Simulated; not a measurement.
Single-point calculation of Ir

- system: Ir (Pm-3m, 1 atom in the cell)
- method: DFT, b3-lyp, plane waves, PAW

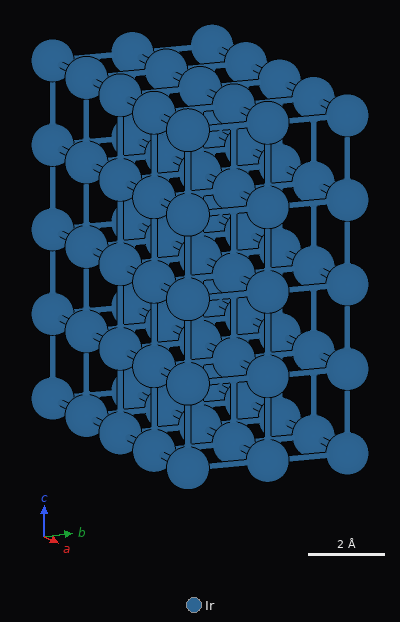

**Figure 1.** The structure (ball-and-stick view of the cell of the calculation, repeated 4 × 2 × 4, seen slightly off an axis). An atom can appear more than once, as a periodic image. Near neighbours in the periodic cell (some may lie outside the picture): Ir has 6 Ir at 2.31 Å.

### The input
```yaml
crystal:
  lattice:
    - [2.3082554333, 0.0, 0.0]
    - [0.0, 2.3082554333, 0.0]
    - [0.0, 0.0, 2.3082554333]
  atoms:
    - { symbol: Ir, position: [0.0, 0.0, 0.0] }
kpoints:
  mp_grid: { grid: [17, 17, 17] }
scf:
  occupations: { method: fermi_dirac, width: 0.05 }
  max_iter: 60
hamiltonian:
  xc: b3-lyp
  pseudopotentials: { kind: paw }
output:
  forces: true
  stress: true
  eigenvalues: true
basis:
  ecutwfc: 800
```

Run on 1 thread of Intel Xeon @ 2.50GHz (Skylake/Cascade Lake), 32 GiB of memory available, shared host.

Launched with:
```bash
dft run input.yaml --threads 1 --pin off --max-ram 2048MiB --backend cpu --events-out ev --progress --plain --runs-dir out
```

### Output
```
Error: YAML parse error: error: line 14 column 7: hamiltonian.xc: unknown variant `b3-lyp`, expected one of `lda`, `lda-pw`, `pw92`, `pbe`, `pbesol`, `rpbe`, `revpbe`, `blyp`, `pbe0`, `revpbe0`, `b3lyp`, `b3lyp5`, `hse06`, `wpbeh`, `hiss`, `lc_wpbe`, `cam_b3lyp`, `hf`, `r2scan`, `r2scanh`, `r2scan0`, `r2scan50`
  --> <input>:14:7
   |
12 |   max_iter: 60
13 | hamiltonian:
14 |   xc: b3-lyp
   |       ^ hamiltonian.xc: unknown variant `b3-lyp`, expected one of `lda`, `lda-pw`, `pw92`, `pbe`, `pbesol`, `rpbe`, `revpbe`, `blyp`, `pbe0`, `revpbe0`, `b3lyp`, `b3lyp5`, `hse06`, `wpbeh`, `hiss`, `lc_wpbe`, `cam_b3lyp`, `hf`, `r2scan`, `r2scanh`, `r2scan0`, `r2scan50`
15 |   pseudopotentials: { kind: paw }
16 | output:
   |
```

### What the run reported

```tsv
quantity	value
outcome	refused by the program
space group (tolerance 0.01 Å)	Pm-3m (221)
```

The input was spoiled on purpose: an unknown functional (`hamiltonian.xc`). The program refused the input: “YAML parse error: error: line 14 column 7: hamiltonian.xc: unknown variant `b3-lyp`, expected one of `lda`, `lda-pw`, `pw92`, `pbe`, `pbesol`, `rpbe`, `revpbe`, `blyp`, `pbe0`, `revpbe0`, `b3lyp`, `b3lyp5`, `hse06`, `wpbeh`, `hiss`, `lc_wpbe`, `cam_b3lyp`, `hf`, `r2scan`, `r2scanh`, `r2scan0`, `r2scan50` …”

The run behind this lasted 0.05 s of wall time on one thread of Intel Xeon Platinum 8175M (Skylake/Cascade Lake). The machine was shared, so the time is rough. The program was a development build.
